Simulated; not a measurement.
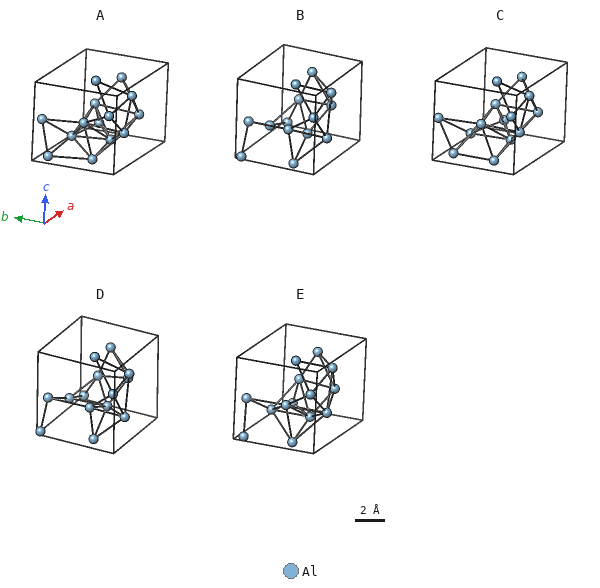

5 geometries from one relaxation of an amorphous cell of composition Al (coarse preliminary run), in shuffled order. A ball-and-stick model of the cell of the calculation, seen from a free direction.

Case: atoms packed at random at 1.25 times the crystal's volume.

These are results of an electronic-structure code, DFT r2SCAN, scalar-relativistic, plane waves, PAW, not measurements. (plane-wave cutoff 500 eV; k-point mesh 2 × 2 × 2; occupations gaussian; smearing width 0.1 eV; mesh shifted by (0.5, 0.5, 0.5); no spin polarisation; cell and atoms relaxed; force threshold 0.04 eV/Å; at most 70 steps)

### Order the frames from highest to lowest energy.

D, B, E, A, C. They are steps 0, 2, 4, 7, 13, at +530 meV per atom, +298 meV per atom, +178 meV per atom, +33.3 meV per atom relative to the last. The energy falls by 530 meV per atom in 11 accepted moves (13 points after the start). Largest force component: 1.9 eV/Å at the start, 0.035 eV/Å at the end. Pressure: 7.02 GPa at the start and −0.02 GPa at the end. The line search rejected the trial step at point 10 of the run. The SCF was repeated once at an unchanged geometry on a basis and grid sized afresh for the cell, which shifted the energy by less than 0.05 meV per atom at most. An Al atom moves most relative to the cell: 1.24 Å along [2 −3 1]. The volume changes by −9.5 %, with a 6.021 → 5.862 Å (−2.7 %), b 5.746 → 5.868 Å (+2.1 %), c 6.399 → 6.172 Å (−3.5 %), α 86.5° → 88.9°, β 88.5° → 87.1°, γ 98.1° → 110.9°. Some distances before and after: Al–Al 4.195 → 2.712 Å, Al–Al 4.074 → 2.754 Å, Al–Al 3.898 → 2.736 Å, Al–Al 3.918 → 2.760 Å. Among the angles between lasting bonds that change: Al–Al–Al 109.3° → 175.4°, Al–Al–Al 115.3° → 176.0°, Al–Al–Al 167.1° → 108.2°.

Limits of the set-up: the k-point mesh is coarse for a cell with partly filled bands; the periodic images lie only 5.7 Å apart, so the values are limited by the cell's size.

Timing: the r2SCAN cell relaxation behind this (11 atoms in its input) took 4 min (wall time) on 2 threads of Intel Xeon at 2.5 GHz (Skylake/Cascade Lake), with a peak memory of 0.77 GiB. Command: `dft run input.yaml --threads 2 --pin off --max-ram 5120MiB --backend cpu --events-out ev --progress --plain --runs-dir out`. The host was shared, and the program was a development build.
